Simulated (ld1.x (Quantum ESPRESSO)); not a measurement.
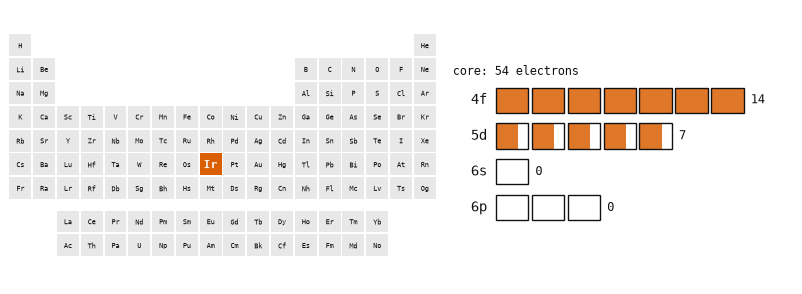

**Figure 1.** Left, the place of iridium in the periodic table; right, the valence shells of the reference configuration: a box for each of the 2l + 1 orbitals, shaded by the share of the shell that is filled, with the electron count at the right.

## Pseudopotential generation for Ir (part 1 of 2)

System: iridium (Ir, Z = 77), core [Xe], reference valence 4f14 5d7 6s0 6p0 (an ion of charge +2), valence charge 23.
Method: TM potential, LDA (PZ), scalar-relativistic, made with ld1.x (Quantum ESPRESSO) 7.5.

Input:
```
 &input
   title='Ir', zed=77., rel=1, dft='PZ', iswitch=3,
   config='[Xe] 4f14 5d7 6s0 6p0',
   nld=4, rlderiv=2.95, eminld=-8.0, emaxld=5.0, deld=0.04
 /
 &inputp
   pseudotype=2, tm=.true., lloc=2,
   nlcc=.false.,
   file_pseudopw='Ir.UPF', file_wfcaegen='ae.wfc', file_wfcncgen='nc.wfc', file_beta='beta', file_chi='chi'
 /
4
6S  1  0   0.00   0.00  1.95  1.95  0.0
6P  2  1   0.00   0.00  2.70  2.70  0.0
4F  4  3  14.00   0.00  0.95  0.95  0.0
5D  3  2   7.00   0.00  1.40  1.40  0.0
 &test
   configts(1)='4f14 5d7 6s0 6p0'
 /
```

Input of the test run:
```
 &input
   title='Ir', zed=77., rel=1, dft='PZ', iswitch=2,
   config='[Xe] 4f14 5d7 6s0 6p0'
 /
 &test
   file_pseudo='Ir.UPF', nconf=10,
   configts(1)='4f14 5d7 6s0 6p0',
   configts(2)='4f14 5d7 6s2 6p0',
   configts(3)='4f14 5d7 6s1 6p0',
   configts(4)='4f14 5d6 6s0 6p0',
   configts(5)='4f14 5d7.5 6s1.5 6p0',
   configts(6)='4f14 5d7 6s0 6p1',
   configts(7)='4f14 5d8 6s0 6p0',
   configts(8)='4f13 5d8 6s2 6p0',
   configts(9)='4f14 5d7 6s0 6p0', lsdts(9)=1,
   configts(10)='4f14 5d7 6s2 6p0', lsdts(10)=1
 /
```

Command:
```bash
ld1.x < Ir.in > Ir.out
```

Log:
```
     Program LD1 v.7.5
     --------------------------- All-electron run ----------------------------

     Ir
     scalar relativistic calculation

     atomic number is 77.00
     dft =PZ   lsd =0 sic =0 latt =0  beta=0.20 tr2=1.0E-14
     Exchange-correlation= PZ
                           (   1   1   0   0   0   0   0)
     mesh =1277 r(mesh) = 100.10249 a.u. xmin = -7.00 dx = 0.01250
     1 Ry =  13.60569312 eV, c = 137.03599908

     n l     nl                  e(Ry)          e(Ha)          e(eV)
     1 0     1S 1( 2.00)     -5592.8308     -2796.4154    -76094.3392
     2 0     2S 1( 2.00)      -979.5426      -489.7713    -13327.3556
     2 1     2P 1( 6.00)      -851.4091      -425.7045    -11584.0105
     3 0     3S 1( 2.00)      -230.0799      -115.0400     -3130.3969
     3 1     3P 1( 6.00)      -192.6222       -96.3111     -2620.7583
     4 0     4S 1( 2.00)       -50.0628       -25.0314      -681.1390
     4 1     4P 1( 6.00)       -37.7743       -18.8872      -513.9457
     3 2     3D 1(10.00)      -151.3401       -75.6701     -2059.0875
     5 0     5S 1( 2.00)        -8.5321        -4.2660      -116.0850
     5 1     5P 1( 6.00)        -5.3456        -2.6728       -72.7308
     4 2     4D 1(10.00)       -22.6862       -11.3431      -308.6620
     4 3     4F 1(14.00)        -5.9042        -2.9521       -80.3305
     5 2     5D 1( 7.00)        -1.8160        -0.9080       -24.7084
     6 0     6S 1( 0.00)        -1.6079        -0.8039       -21.8764
     6 1     6P 1( 0.00)        -1.0484        -0.5242       -14.2640

     final scf error:  6.0E-15 reached in  35 iterations

     Etot =  -35632.943230 Ry,  -17816.471615 Ha, -484810.890654 eV

     Ekin =   39615.769980 Ry,   19807.884990 Ha,  539000.009185 eV
     Encl =  -88349.747314 Ry,  -44174.873657 Ha,-1202059.549447 eV
     Eh   =   13772.110990 Ry,    6886.055495 Ha,  187379.115790 eV
     Exc  =    -671.076887 Ry,    -335.538443 Ha,   -9130.466182 eV

     normalization and overlap integrals

     s(1S/1S) =  1.000000  <r> =   0.0174  <r2> =    0.0004  r(max) =   0.0108
     s(2S/2S) =  1.000000  <r> =   0.0736  <r2> =    0.0064  r(max) =   0.0620
     s(2P/2P) =  1.000000  <r> =   0.0663  <r2> =    0.0054  r(max) =   0.0514
     s(3S/3S) =  1.000000  <r> =   0.1906  <r2> =    0.0415  r(max) =   0.1749
     s(3P/3P) =  1.000000  <r> =   0.1914  <r2> =    0.0425  r(max) =   0.1749
     s(4S/4S) =  1.000000  <r> =   0.4236  <r2> =    0.2025  r(max) =   0.3990
     s(4P/4P) =  1.000000  <r> =   0.4508  <r2> =    0.2311  r(max) =   0.4195
     s(3D/3D) =  1.000000  <r> =   0.1733  <r2> =    0.0352  r(max) =   0.1414
     s(5S/5S) =  1.000000  <r> =   0.9769  <r2> =    1.0714  r(max) =   0.8880
     s(5P/5P) =  1.000000  <r> =   1.1321  <r2> =    1.4506  r(max) =   1.0062
     s(4D/4D) =  1.000000  <r> =   0.4787  <r2> =    0.2651  r(max) =   0.4247
     s(4F/4F) =  1.000000  <r> =   0.5352  <r2> =    0.3510  r(max) =   0.3940
     s(5D/5D) =  1.000000  <r> =   1.6248  <r2> =    3.0920  r(max) =   1.2920
     s(6S/6S) =  1.000000  <r> =   2.5355  <r2> =    7.1996  r(max) =   2.2394
     s(6P/6P) =  1.000000  <r> =   3.1830  <r2> =   11.3745  r(max) =   2.8044

     ------------------------ End of All-electron run ------------------------

     --------------------- Generating NC pseudopotential ---------------------

      Generating local pot.: lloc=2, matching radius rcloc =   1.4000

      Wfc   6S  rcut= 1.927  Using Troullier-Martins method

      Wfc   6P  rcut= 2.668  Using Troullier-Martins method

      Wfc   4F  rcut= 0.957  Using Troullier-Martins method

     ------------------- End of pseudopotential generation -------------------

     --------------------------- All-electron run ----------------------------

     Ir
     scalar relativistic calculation

     atomic number is 77.00
     dft =PZ   lsd =0 sic =0 latt =0  beta=0.20 tr2=1.0E-14
     Exchange-correlation= PZ
                           (   1   1   0   0   0   0   0)
     mesh =1277 r(mesh) = 100.10249 a.u. xmin = -7.00 dx = 0.01250
     1 Ry =  13.60569312 eV, c = 137.03599908

     n l     nl                  e(Ry)          e(Ha)          e(eV)
     1 0     1S 1( 2.00)     -5592.8308     -2796.4154    -76094.3392
     2 0     2S 1( 2.00)      -979.5426      -489.7713    -13327.3556
     2 1     2P 1( 6.00)      -851.4091      -425.7045    -11584.0105
     3 0     3S 1( 2.00)      -230.0799      -115.0400     -3130.3969
     3 1     3P 1( 6.00)      -192.6222       -96.3111     -2620.7583
     4 0     4S 1( 2.00)       -50.0628       -25.0314      -681.1390
     4 1     4P 1( 6.00)       -37.7743       -18.8872      -513.9457
     3 2     3D 1(10.00)      -151.3401       -75.6701     -2059.0875
     5 0     5S 1( 2.00)        -8.5321        -4.2660      -116.0850
     5 1     5P 1( 6.00)        -5.3456        -2.6728       -72.7308
     4 2     4D 1(10.00)       -22.6862       -11.3431      -308.6620
     4 3     4F 1(14.00)        -5.9042        -2.9521       -80.3305
     5 2     5D 1( 7.00)        -1.8160        -0.9080       -24.7084
     6 0     6S 1( 0.00)        -1.6079        -0.8039       -21.8764
     6 1     6P 1( 0.00)        -1.0484        -0.5242       -14.2640

     final scf error:  6.0E-15 reached in  35 iterations

     Etot =  -35632.943230 Ry,  -17816.471615 Ha, -484810.890654 eV

     Ekin =   39615.769980 Ry,   19807.884990 Ha,  539000.009185 eV
     Encl =  -88349.747314 Ry,  -44174.873657 Ha,-1202059.549447 eV
     Eh   =   13772.110990 Ry,    6886.055495 Ha,  187379.115790 eV
     Exc  =    -671.076887 Ry,    -335.538443 Ha,   -9130.466182 eV

     normalization and overlap integrals

     s(1S/1S) =  1.000000  <r> =   0.0174  <r2> =    0.0004  r(max) =   0.0108
     s(2S/2S) =  1.000000  <r> =   0.0736  <r2> =    0.0064  r(max) =   0.0620
     s(2P/2P) =  1.000000  <r> =   0.0663  <r2> =    0.0054  r(max) =   0.0514
     s(3S/3S) =  1.000000  <r> =   0.1906  <r2> =    0.0415  r(max) =   0.1749
     s(3P/3P) =  1.000000  <r> =   0.1914  <r2> =    0.0425  r(max) =   0.1749
     s(4S/4S) =  1.000000  <r> =   0.4236  <r2> =    0.2025  r(max) =   0.3990
     s(4P/4P) =  1.000000  <r> =   0.4508  <r2> =    0.2311  r(max) =   0.4195
     s(3D/3D) =  1.000000  <r> =   0.1733  <r2> =    0.0352  r(max) =   0.1414
     s(5S/5S) =  1.000000  <r> =   0.9769  <r2> =    1.0714  r(max) =   0.8880
     s(5P/5P) =  1.000000  <r> =   1.1321  <r2> =    1.4506  r(max) =   1.0062
     s(4D/4D) =  1.000000  <r> =   0.4787  <r2> =    0.2651  r(max) =   0.4247
     s(4F/4F) =  1.000000  <r> =   0.5352  <r2> =    0.3510  r(max) =   0.3940
     s(5D/5D) =  1.000000  <r> =   1.6248  <r2> =    3.0920  r(max) =   1.2920
     s(6S/6S) =  1.000000  <r> =   2.5355  <r2> =    7.1996  r(max) =   2.2394
     s(6P/6P) =  1.000000  <r> =   3.1830  <r2> =   11.3745  r(max) =   2.8044

     ------------------------ End of All-electron run ------------------------

     Computing logarithmic derivative in   2.96674
     Computing logarithmic derivative in   2.96674
     Computing the partial wave expansion
     R is outside the sphere for l=    0 j= 0.00
     R is outside the sphere for l=    1 j= 0.00
       no projector for channel:   2
     R is outside the sphere for l=    3 j= 0.00

     ---------------------- Testing the pseudopotential ----------------------

     Ir
     scalar relativistic calculation

     atomic number is 77.00   valence charge is 23.00
     dft =PZ   lsd =0 sic =0 latt =0  beta=0.20 tr2=1.0E-14
     mesh =1277 r(mesh) = 100.10249 xmin = -7.00 dx = 0.01250

     n l     nl             e AE (Ry)        e PS (Ry)    De AE-PS (Ry)
     4 3     4F   1(14.00)       -5.90419       -5.90422        0.00003
     3 2     5D   1( 7.00)       -1.81603       -1.81602       -0.00001
     1 0     6S   1( 0.00)       -1.60789       -1.60789       -0.00000
     2 1     6P   1( 0.00)       -1.04838       -1.04838        0.00000

     eps = 5.1E-15  iter = 11

     Etot =  -35632.943230 Ry,  -17816.471615 Ha, -484810.890654 eV
     Etotps =  -558.558339 Ry,    -279.279170 Ha,   -7599.573352 eV

     Ekin =     940.536857 Ry,     470.268428 Ha,   12796.655841 eV
     Encl =   -1132.301151 Ry,    -566.150575 Ha,  -15405.741980 eV
     Ehrt =     478.558319 Ry,     239.279160 Ha,    6511.117635 eV
     Ecxc =     -48.248237 Ry,     -24.124118 Ha,    -656.450705 eV
     Epseu=    -797.104127 Ry,    -398.552064 Ha,  -10845.154143 eV

     ---------------------- End of pseudopotential test ----------------------
```

Output of the test run (extracts):
```
     ---------------------- Testing the pseudopotential ----------------------

     Ir
     scalar relativistic calculation

     atomic number is 77.00   valence charge is 23.00
     dft =PZ   lsd =0 sic =0 latt =0  beta=0.20 tr2=1.0E-14
     mesh =1277 r(mesh) = 100.10249 xmin = -7.00 dx = 0.01250

     n l     nl             e AE (Ry)        e PS (Ry)    De AE-PS (Ry)
     4 3     4F   1(14.00)       -5.90419       -5.90422        0.00003
     3 2     5D   1( 7.00)       -1.81603       -1.81602       -0.00001
     1 0     6S   1( 0.00)       -1.60789       -1.60789       -0.00000
     2 1     6P   1( 0.00)       -1.04838       -1.04838        0.00000

     eps = 2.9E-15  iter =  8

     Etot =  -35632.943230 Ry,  -17816.471615 Ha, -484810.890654 eV
     Etotps =  -558.558342 Ry,    -279.279171 Ha,   -7599.573396 eV

     Ekin =     940.536853 Ry,     470.268427 Ha,   12796.655796 eV
     Encl =   -1132.301151 Ry,    -566.150575 Ha,  -15405.741978 eV
     Ehrt =     478.558319 Ry,     239.279160 Ha,    6511.117634 eV
     Ecxc =     -48.248237 Ry,     -24.124118 Ha,    -656.450705 eV
     Epseu=    -797.104127 Ry,    -398.552064 Ha,  -10845.154142 eV

     ---------------------- End of pseudopotential test ----------------------

     ---------------------- Testing the pseudopotential ----------------------

     Ir
     scalar relativistic calculation

     atomic number is 77.00   valence charge is 23.00
     dft =PZ   lsd =0 sic =0 latt =0  beta=0.20 tr2=1.0E-14
     mesh =1277 r(mesh) = 100.10249 xmin = -7.00 dx = 0.01250

     n l     nl             e AE (Ry)        e PS (Ry)    De AE-PS (Ry)
     4 3     4F   1(14.00)       -4.59711       -4.61940        0.02229  !
     3 2     5D   1( 7.00)       -0.54068       -0.54305        0.00238
     1 0     6S   1( 2.00)       -0.48448       -0.48566        0.00118
     2 1     6P   1( 0.00)       -0.09933       -0.09518       -0.00415

     eps = 1.1E-15  iter = 24

     Etot =  -35635.003759 Ry,  -17817.501879 Ha, -484838.925575 eV
     Etotps =  -560.621729 Ry,    -280.310864 Ha,   -7627.647199 eV
     dEtot_ae =      -2.060529 Ry
     dEtot_ps =      -2.063386 Ry,   Delta E=       0.002858 Ry

     Ekin =     939.526706 Ry,     469.763353 Ha,   12782.912042 eV
     Encl =   -1161.681465 Ry,    -580.840732 Ha,  -15805.481517 eV
     Ehrt =     506.833933 Ry,     253.416966 Ha,    6895.826956 eV
     Ecxc =     -49.192941 Ry,     -24.596471 Ha,    -669.304063 eV
     Epseu=    -796.107961 Ry,    -398.053981 Ha,  -10831.600617 eV

     ---------------------- End of pseudopotential test ----------------------

     ---------------------- Testing the pseudopotential ----------------------

     Ir
     scalar relativistic calculation

     atomic number is 77.00   valence charge is 23.00
     dft =PZ   lsd =0 sic =0 latt =0  beta=0.20 tr2=1.0E-14
     mesh =1277 r(mesh) = 100.10249 xmin = -7.00 dx = 0.01250

     n l     nl             e AE (Ry)        e PS (Ry)    De AE-PS (Ry)
     4 3     4F   1(14.00)       -5.21210       -5.22548        0.01338  !
     3 2     5D   1( 7.00)       -1.14548       -1.14740        0.00192
     1 0     6S   1( 1.00)       -1.02283       -1.02414        0.00132
     2 1     6P   1( 0.00)       -0.54569       -0.54500       -0.00068

     eps = 8.1E-16  iter = 15

     Etot =  -35634.255176 Ry,  -17817.127588 Ha, -484828.740598 eV
     Etotps =  -559.871561 Ry,    -279.935780 Ha,   -7617.440641 eV
     dEtot_ae =      -1.311947 Ry
     dEtot_ps =      -1.313218 Ry,   Delta E=       0.001272 Ry

     Ekin =     940.017762 Ry,     470.008881 Ha,   12789.593195 eV
     Encl =   -1147.830579 Ry,    -573.915289 Ha,  -15617.030611 eV
     Ehrt =     493.177498 Ry,     246.588749 Ha,    6710.021695 eV
     Ecxc =     -48.736288 Ry,     -24.368144 Ha,    -663.090981 eV
     Epseu=    -796.499953 Ry,    -398.249977 Ha,  -10836.933939 eV

     ---------------------- End of pseudopotential test ----------------------

     ---------------------- Testing the pseudopotential ----------------------

     Ir
     scalar relativistic calculation

     atomic number is 77.00   valence charge is 23.00
     dft =PZ   lsd =0 sic =0 latt =0  beta=0.20 tr2=1.0E-14
     mesh =1277 r(mesh) = 100.10249 xmin = -7.00 dx = 0.01250

     n l     nl             e AE (Ry)        e PS (Ry)    De AE-PS (Ry)
     4 3     4F   1(14.00)       -6.94122       -6.96919        0.02797  !
     3 2     5D   1( 6.00)       -2.73329       -2.73694        0.00364
     1 0     6S   1( 0.00)       -2.33844       -2.33450       -0.00394
     2 1     6P   1( 0.00)       -1.67704       -1.91676        0.23972  !

     eps = 3.0E-15  iter = 14

     Etot =  -35630.676362 Ry,  -17815.338181 Ha, -484780.048339 eV
     Etotps =  -556.289495 Ry,    -278.144748 Ha,   -7568.704157 eV
     dEtot_ae =       2.266868 Ry
     dEtot_ps =       2.268847 Ry,   Delta E=      -0.001979 Ry

     Ekin =     938.910074 Ry,     469.455037 Ha,   12774.522335 eV
     Encl =   -1107.423091 Ry,    -553.711545 Ha,  -15067.258733 eV
     Ehrt =     457.400729 Ry,     228.700364 Ha,    6223.253951 eV
     Ecxc =     -47.374376 Ry,     -23.687188 Ha,    -644.561222 eV
     Epseu=    -797.802831 Ry,    -398.901415 Ha,  -10854.660488 eV

     ---------------------- End of pseudopotential test ----------------------

     ---------------------- Testing the pseudopotential ----------------------

     Ir
     scalar relativistic calculation

     atomic number is 77.00   valence charge is 23.00
     dft =PZ   lsd =0 sic =0 latt =0  beta=0.20 tr2=1.0E-14
     mesh =1277 r(mesh) = 100.10249 xmin = -7.00 dx = 0.01250

     n l     nl             e AE (Ry)        e PS (Ry)    De AE-PS (Ry)
     4 3     4F   1(14.00)       -4.49821       -4.50532        0.00710  !
     3 2     5D   1( 7.50)       -0.47586       -0.47681        0.00096
     1 0     6S   1( 1.50)       -0.45629       -0.45780        0.00151
     2 1     6P   1( 0.00)       -0.08753       -0.07922       -0.00831  !

     eps = 7.7E-16  iter =  9

     Etot =  -35635.022705 Ry,  -17817.511353 Ha, -484839.183361 eV
     Etotps =  -560.640677 Ry,    -280.320338 Ha,   -7627.905002 eV
     dEtot_ae =      -2.079476 Ry
     dEtot_ps =      -2.082335 Ry,   Delta E=       0.002859 Ry

     Ekin =     940.323149 Ry,     470.161574 Ha,   12793.748201 eV
     Encl =   -1164.454535 Ry,    -582.227267 Ha,  -15843.211053 eV
     Ehrt =     508.996193 Ry,     254.498097 Ha,    6925.246004 eV
     Ecxc =     -49.307102 Ry,     -24.653551 Ha,    -670.857297 eV
     Epseu=    -796.198383 Ry,    -398.099191 Ha,  -10832.830857 eV

     ---------------------- End of pseudopotential test ----------------------

     ---------------------- Testing the pseudopotential ----------------------

     Ir
     scalar relativistic calculation

     atomic number is 77.00   valence charge is 23.00
     dft =PZ   lsd =0 sic =0 latt =0  beta=0.20 tr2=1.0E-14
     mesh =1277 r(mesh) = 100.10249 xmin = -7.00 dx = 0.01250

     n l     nl             e AE (Ry)        e PS (Ry)    De AE-PS (Ry)
     4 3     4F   1(14.00)       -5.33372       -5.34609        0.01237  !
     3 2     5D   1( 7.00)       -1.25555       -1.25594        0.00039
     1 0     6S   1( 0.00)       -1.10256       -1.10197       -0.00059
     2 1     6P   1( 1.00)       -0.61126       -0.61002       -0.00124

     eps = 2.1E-15  iter = 12

     Etot =  -35633.771756 Ry,  -17816.885878 Ha, -484822.163331 eV
     Etotps =  -559.386791 Ry,    -279.693396 Ha,   -7610.845020 eV
     dEtot_ae =      -0.828526 Ry
     dEtot_ps =      -0.828449 Ry,   Delta E=      -0.000077 Ry

     Ekin =     940.564095 Ry,     470.282047 Ha,   12797.026437 eV
     Encl =   -1145.088599 Ry,    -572.544300 Ha,  -15579.724081 eV
     Ehrt =     490.612986 Ry,     245.306493 Ha,    6675.129730 eV
     Ecxc =     -48.588016 Ry,     -24.294008 Ha,    -661.073639 eV
     Epseu=    -796.887257 Ry,    -398.443628 Ha,  -10842.203467 eV

     ---------------------- End of pseudopotential test ----------------------

     ---------------------- Testing the pseudopotential ----------------------

     Ir
     scalar relativistic calculation

     atomic number is 77.00   valence charge is 23.00
     dft =PZ   lsd =0 sic =0 latt =0  beta=0.20 tr2=1.0E-14
     mesh =1277 r(mesh) = 100.10249 xmin = -7.00 dx = 0.01250

     n l     nl             e AE (Ry)        e PS (Ry)    De AE-PS (Ry)
     4 3     4F   1(14.00)       -4.99247       -4.97607       -0.01640  !
     3 2     5D   1( 8.00)       -0.99708       -0.99652       -0.00055
     1 0     6S   1( 0.00)       -0.94797       -0.95028        0.00231
     2 1     6P   1( 0.00)       -0.49776       -0.49395       -0.00380

     eps = 6.2E-15  iter = 14

     Etot =  -35634.340439 Ry,  -17817.170219 Ha, -484829.900652 eV
     Etotps =  -559.955213 Ry,    -279.977607 Ha,   -7618.578794 eV
     dEtot_ae =      -1.397209 Ry
     dEtot_ps =      -1.396871 Ry,   Delta E=      -0.000338 Ry

     Ekin =     941.740631 Ry,     470.870316 Ha,   12813.034028 eV
     Encl =   -1153.896645 Ry,    -576.948323 Ha,  -15699.563653 eV
     Ehrt =     497.922398 Ry,     248.961199 Ha,    6774.579345 eV
     Ecxc =     -49.006513 Ry,     -24.503257 Ha,    -666.767580 eV
     Epseu=    -796.715084 Ry,    -398.357542 Ha,  -10839.860935 eV

     ---------------------- End of pseudopotential test ----------------------
```

(Continued in part 2.) Outcome of the run: generated, with a ghost state; 4f isn't converged at 400 Ry in the Bessel test.

Timing: the run behind this took 2.2 s of wall time on one thread (processor not recorded).
